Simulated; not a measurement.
# Relaxation around a Li interstitial in C

A Li interstitial in C, a crystal with space group Fd3̄m: neutral, in a supercell of 129 atoms whose total spin moment was set to 1 μB. The atoms were relaxed with PBEsol.

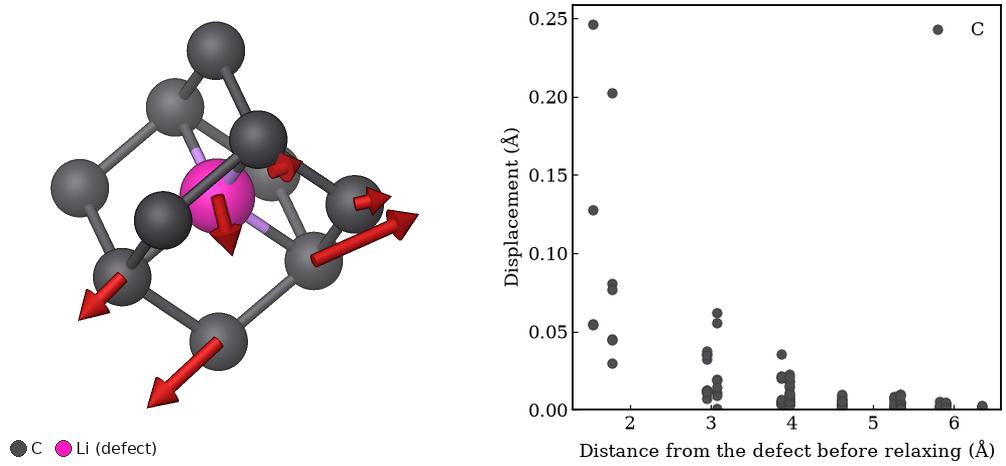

Left: the surroundings of the defect before relaxing, with arrows 6 times as long as the displacements. Right: how far each other atom moves.

The nearest neighbours of the Li atom are four C. Their distance from it grows from 1.54 to 1.64 Å on average. One C from farther out comes as near as that, 1.78 Å away. Li itself leaves the site's centre by 0.13 Å. The largest displacement of another atom is 0.25 Å; beyond 5.0 Å, half the shortest distance between a defect and its periodic image, no atom moves by more than 0.01 Å.

The run (relaxation of atoms, PBEsol, spin-polarised, LiC128, 129 atoms, k-mesh 1×1×1, cutoff 420 eV) took 10 min on 4 threads of Arm Neoverse V2, shared host.
